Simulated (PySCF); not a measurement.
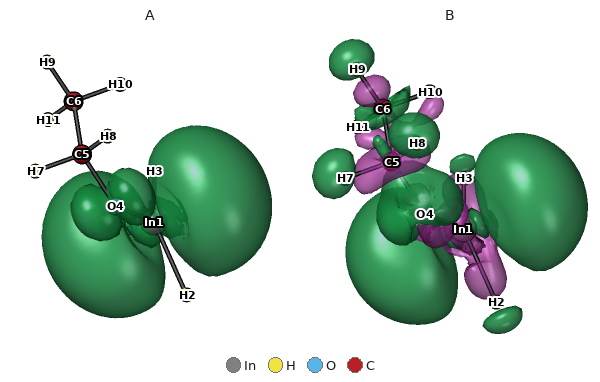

InH2(OEt) (C2H7InO). The Fukui function f⁺ from two separate SCF calculations and the density of the LUMO, at ±0.01 e/Å³ (green positive, purple negative).

Method: BLYP/def2-TZVP; geometry: GFN2-xTB; program: PySCF. Core potentials replace the inner electrons of In; spin–orbit coupling isn't included. No frequency check shows the geometry to be a minimum. GFN2-xTB bond lengths at metals and heavier atoms can be off by up to 0.1 Å and shapes distorted, which carries into these values.

Question: Which panel is which, and how good is the frozen-orbital picture?

Answer: B is f⁺ (it has negative regions), A the LUMO density. The LUMO lies on In1 (77 %), O4 (8 %) and H2 and H3 (5 % each); f⁺ (Hirshfeld-condensed) is largest on In1 (0.67); the vertical electron affinity is −0.14 eV (the stability of the anion's solution wasn't checked; negative, but this basis has no diffuse functions, so it doesn't show that the anion is unbound). Relaxation shifts 14 % of the electron between atoms. The orbital energy is −2.07 eV.

Run time: 4 min on 1 thread of Arm Neoverse V1, on a shared host, peak memory 0.82 GiB.
